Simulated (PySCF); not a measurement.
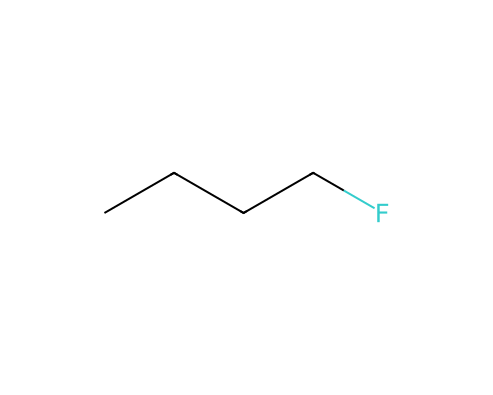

Source: calculation with PySCF.

2D structure.

**Transcribe the drawing into SMILES.**

CCCCF

**What is the molecular formula?**

C4H9F.

Timing: the PBE0-D3(BJ)/def2-SVP geometry optimisation behind this (14 atoms in its input) took 17 s of wall time on one thread (processor not recorded).
